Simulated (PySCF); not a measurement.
Input

```
{"job": {"kind": "nmr", "xc": "PBE0", "basis": "pcSseg-1"}, "charge": 0, "multiplicity": 1}
C     -1.273006     0.254172    -2.109754
S     -2.613612    -0.409003    -1.057279
Si    -1.595569    -1.163822     0.633035
C     -0.490677    -0.063683     1.801478
C     -0.459209     1.347683     1.507358
O     -0.314879     1.854794     0.414556
C      0.261638    -1.079318     0.894684
O      1.070261    -0.596826    -0.106164
Si     2.522931     0.132465    -0.020990
H     -1.763756     0.705078    -2.965540
H     -0.627306    -0.557454    -2.425189
H     -0.717992     0.998634    -1.549224
H     -2.393871    -2.138578     1.340656
H     -0.460228    -0.305480     2.856208
H     -0.633942     1.989441     2.396223
H      0.754266    -1.850089     1.486733
H      2.734360     0.320503    -1.446305
H      2.507919     1.359470     0.770975
H      3.482868    -0.788738     0.601404
```

Command:

```sh
OMP_NUM_THREADS=1 python probes_run.py task.json out
```

Geometry: GFN2-xTB.

Theory: PBE0/pcSseg-1, SCF density, gas phase, non-relativistic (PySCF).

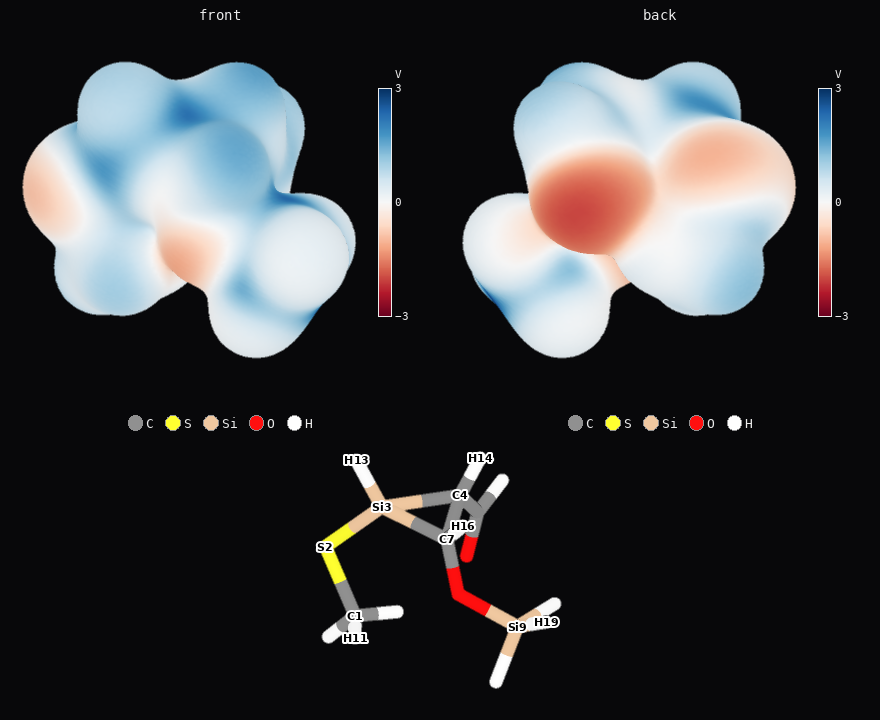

C4H10O2SSi2. The electrostatic potential painted on the density surface at 0.004 e/bohr³, seen from the front and from behind; the colour scale runs from red (negative) to blue (positive). The bare structure is drawn below in the same view.

Which sites attract a positive test charge, and which a negative one?

Answer. A positive charge is drawn to the negative regions and a negative charge to the positive ones. The most negative region (about −2.0 V) lies over O6, the most positive (about +2.4 V) over Si9. O6 is a likely acceptor of a hydrogen bond.

What dipole moment does the calculation give?

Answer. Its dipole moment is 2.51 D.

Timing: the PBE0/pcSseg-1 NMR shielding run behind this (19 atoms in its input) took 1.9 min on one thread of Arm Neoverse N1, with a peak memory of 1.1 GiB. The host was shared with other jobs.
